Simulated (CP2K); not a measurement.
# C2H4BFO (SMILES CC(=O)BF): GFN0-xTB

Aim: the energy difference between two shapes of C2H4BFO at GFN0-xTB, from 2 runs. 

Program for the calculation: CP2K 2026.2.

3 further runs of the same task are left out: 1 that didn't finish, 2 set aside as unsound or not needed.

## 1. The structure to begin with

The species is C2H4BFO (9 atoms), meant as a singlet with charge 0. SMILES: `CC(=O)BF`. The coordinates come from a GFN2-xTB relaxation. This is one conformer, not always the lowest.

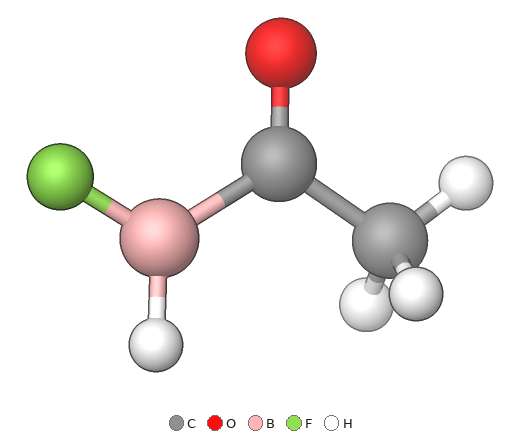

Viewed from a chosen angle; carbon grey, oxygen red, boron pink, fluorine green, hydrogen white.

## 2. Energy and gradient at GFN0-xTB

molecule.xyz reads:

```xyz
9

C      0.256440    -1.174650     0.135770
C      0.528580     0.260540    -0.254750
O      1.594930     0.589530    -0.731360
B     -0.680890     1.307980     0.003400
F     -0.510050     2.553000    -0.342990
H     -0.005590    -1.215760     1.190830
H      1.125070    -1.798730    -0.057350
H     -0.597390    -1.541630    -0.430140
H     -1.711090     1.019710     0.486590
```

mol.inp reads:

```
&GLOBAL
   PROJECT mol
   RUN_TYPE ENERGY_FORCE
   PRINT_LEVEL MEDIUM
&END GLOBAL

&FORCE_EVAL
   METHOD Quickstep
   &DFT
      &QS
         METHOD XTB
         EPS_DEFAULT 1.0E-10
         &XTB
            GFN_TYPE 0
            CHECK_ATOMIC_CHARGES F
         &END XTB
      &END QS
      &POISSON
         PERIODIC NONE
         POISSON_SOLVER ANALYTIC
      &END POISSON
      &SCF
         SCF_GUESS ATOMIC
         EPS_SCF 1.0E-06
         MAX_SCF 150
         ADDED_MOS 8
         &DIAGONALIZATION
            ALGORITHM STANDARD
         &END DIAGONALIZATION
         &MIXING
            METHOD DIRECT_P_MIXING
            ALPHA 0.4
         &END MIXING
      &END SCF
      &PRINT
         &MOMENTS
            PERIODIC F
            REFERENCE COM
            MAX_MOMENT 1
         &END MOMENTS
         &MO ON
            ENERGIES T
            OCCUPATION_NUMBERS T
            NDIGITS 6
            &EACH
               QS_SCF 0
            &END EACH
            ADD_LAST NUMERIC
         &END MO
         &HIRSHFELD OFF
         &END HIRSHFELD
      &END PRINT
   &END DFT
   &SUBSYS
      &CELL
         ABC 15.3 16.4 13.9
         PERIODIC NONE
      &END CELL
      &TOPOLOGY
         COORD_FILE_NAME molecule.xyz
         COORD_FILE_FORMAT XYZ
         &CENTER_COORDINATES
         &END CENTER_COORDINATES
      &END TOPOLOGY
   &END SUBSYS
   &PRINT
      &FORCES ON
      &END FORCES
   &END PRINT
&END FORCE_EVAL
```

Command:

```
$ OMP_NUM_THREADS=1 cp2k.psmp -i mol.inp > mol.out 2>&1
```

Log:

```text
CP2K| version string:                                       CP2K version 2026.2
[...]
 GLOBAL| Method name                                                        CP2K
[...]
 GLOBAL| Run type                                                   ENERGY_FORCE
[...]
                             - Atoms:                                          9
[...]
                             - Spherical basis functions:                     28
[...]
 Number of electrons:                                                         28
[...]
 TB_DIPOLE| Moment [Debye]         -1.94417775      -0.77812435       0.91183174
 TB_DIPOLE| Derivative [a.u.]       0.00000000       0.00000000       0.00000000
[...]
 ENERGY| Total FORCE_EVAL ( QS ) energy [hartree]            -14.933674338438578
 FORCES| Atomic forces [hartree/bohr]
 FORCES|   Atom     x               y               z               |f|
 FORCES|      1 -2.27320997E-03  2.54444618E-03  1.99892209E-04   3.41784243E-03
 FORCES|      2 -1.72174238E-02  2.65495192E-02  1.44112876E-03   3.16763871E-02
 FORCES|      3 -1.16299095E-02 -3.04842593E-03  5.11687442E-03   1.30663729E-02
 FORCES|      4  2.33772496E-02 -5.55805724E-02  2.91431293E-03   6.03671189E-02
 FORCES|      5  6.80185564E-03  3.74990172E-02 -1.11274985E-02   3.97021756E-02
 FORCES|      6  5.47780183E-04 -8.54342946E-04  1.78299007E-03   2.05158928E-03
 FORCES|      7  1.63868429E-03 -1.12130429E-03 -3.57459209E-04   2.01751992E-03
 FORCES|      8 -5.99366102E-04 -1.44499177E-03 -1.23069460E-03   1.99043968E-03
 FORCES|      9 -6.45660326E-04 -4.54334518E-03  1.26045391E-03   4.75895017E-03
 FORCES| Sum    -4.44522891E-18 -2.00360561E-16  1.36175793E-16
 FORCES| Total atomic force                                       2.42297258E-16
[...]
```

It took 0.4 s on 1 thread of Arm Neoverse N1, shared host; peak memory 0.14 GiB.

## 3. The distorted shape at the same level

molecule.xyz reads:

```xyz
9

C      0.380583    -1.223148     0.270142
C      0.396111     0.285012    -0.145065
O      1.636205     0.516093    -0.642958
B     -0.734561     1.384821    -0.019858
F     -0.596637     2.434105    -0.289693
H      0.059731    -1.306518     1.092963
H      1.113236    -1.730350    -0.058624
H     -0.574224    -1.428577    -0.470994
H     -1.700191     1.097813     0.462906
```

qs.inp reads:

```
&GLOBAL
  PROJECT_NAME qs
  RUN_TYPE ENERGY_FORCE
  PRINT_LEVEL MEDIUM
&END GLOBAL

&FORCE_EVAL
  METHOD QS
  &DFT
    &QS
      METHOD XTB
      EPS_DEFAULT 1.0E-10
      &XTB
        GFN_TYPE 0
        CHECK_ATOMIC_CHARGES F
      &END XTB
    &END QS
    &POISSON
      PERIODIC NONE
      POISSON_SOLVER ANALYTIC
    &END POISSON
    &SCF
      SCF_GUESS ATOMIC
      EPS_SCF 1.0E-06
      MAX_SCF 150
      ADDED_MOS 8
      &DIAGONALIZATION
        ALGORITHM STANDARD
      &END DIAGONALIZATION
      &MIXING
        METHOD DIRECT_P_MIXING
        ALPHA 0.4
      &END MIXING
    &END SCF
    &PRINT
      &MOMENTS
        PERIODIC F
        REFERENCE COM
        MAX_MOMENT 1
      &END MOMENTS
      &MO ON
        ENERGIES T
        OCCUPATION_NUMBERS T
        NDIGITS 6
        &EACH
          QS_SCF 0
        &END EACH
        ADD_LAST NUMERIC
      &END MO
      &HIRSHFELD OFF
      &END HIRSHFELD
    &END PRINT
  &END DFT
  # structure
  &SUBSYS
    # box in angstrom
    &CELL
      ABC 15.3 16.2 13.7
      PERIODIC NONE
    &END CELL
    &TOPOLOGY
      COORD_FILE_NAME molecule.xyz
      COORD_FILE_FORMAT XYZ
      &CENTER_COORDINATES
      &END CENTER_COORDINATES
    &END TOPOLOGY
  &END SUBSYS
  &PRINT
    &FORCES ON
    &END FORCES
  &END PRINT
&END FORCE_EVAL
```

Command:

```
$ OMP_NUM_THREADS=1 cp2k.psmp -i qs.inp -o qs.out
```

Log:

```text
CP2K| version string:                                       CP2K version 2026.2
[...]
 GLOBAL| Method name                                                        CP2K
[...]
 GLOBAL| Run type                                                   ENERGY_FORCE
[...]
                             - Atoms:                                          9
[...]
                             - Spherical basis functions:                     28
[...]
 Number of electrons:                                                         28
[...]
 TB_DIPOLE| Moment [Debye]         -3.72496028       1.12401620       1.15240507
 TB_DIPOLE| Derivative [a.u.]       0.00000000       0.00000000       0.00000000
[...]
 ENERGY| Total FORCE_EVAL ( QS ) energy [hartree]            -14.758805806588271
 FORCES| Atomic forces [hartree/bohr]
 FORCES|   Atom     x               y               z               |f|
 FORCES|      1 -9.10610205E-02  1.26583121E-01 -2.39060199E-01   2.85421048E-01
 FORCES|      2  1.33825308E-01 -8.02494017E-03 -3.43935264E-02   1.38407107E-01
 FORCES|      3 -1.11120237E-01 -1.35169301E-03  3.69302815E-02   1.17104141E-01
 FORCES|      4 -2.43994885E-02 -4.12129347E-01  9.96626781E-02   4.24709999E-01
 FORCES|      5  6.95678545E-02  4.28223381E-01 -1.17890262E-01   4.49569866E-01
 FORCES|      6 -8.99350113E-02 -3.15154881E-02  2.51239750E-01   2.68706055E-01
 FORCES|      7  1.14018653E-01 -6.95664274E-02 -4.43641936E-02   1.40740623E-01
 FORCES|      8  3.51198835E-02 -6.44449608E-03  2.87756513E-02   4.58582147E-02
 FORCES|      9 -3.60159420E-02 -2.57741097E-02  1.90998210E-02   4.82312759E-02
 FORCES| Sum     1.17961196E-16  1.66533454E-16 -7.97972799E-17
 FORCES| Total atomic force                                       2.19125172E-16
[...]
```

Run time: 0.4 s. Hardware: 1 thread of Arm Neoverse N1, shared host; peak memory 0.14 GiB.

## 4. Summary of results

Level: GFN0-xTB.

| quantity | value |
| --- | --- |
| first shape: total energy | -14.93367 Eh |
| first shape: dipole moment (from atomic charges alone) | 2.28 D |
| first shape: HOMO energy | -10.47 eV |
| first shape: LUMO energy | -8.25 eV |
| first shape: HOMO–LUMO gap | 2.23 eV |
| first shape: dispersion energy | -4.62 kJ/mol |
| first shape: largest force on an atom | 3.104 eV/Å |
| distorted shape: total energy | -14.75881 Eh |
| distorted shape: dipole moment (from atomic charges alone) | 4.06 D |
| distorted shape: HOMO energy | -10.81 eV |
| distorted shape: LUMO energy | -8.83 eV |
| distorted shape: HOMO–LUMO gap | 1.97 eV |
| distorted shape: dispersion energy | -4.60 kJ/mol |
| distorted shape: largest force on an atom | 23.118 eV/Å |
| energy change with the atoms displaced | 4.758 eV |

**Reading.** With the atoms displaced the energy rises by 4.76 eV (459 kJ/mol). The first shape isn't relaxed at this level, so the change isn't measured from a minimum. The largest force (first shape) is 3.10 eV/Å: the shape isn't a stationary point for this species at this level. The dipole (first shape) comes from point charges on the atoms alone, without atomic dipoles, so it is partial. The dipole (distorted shape) comes from point charges on the atoms alone, without atomic dipoles, so it is partial.
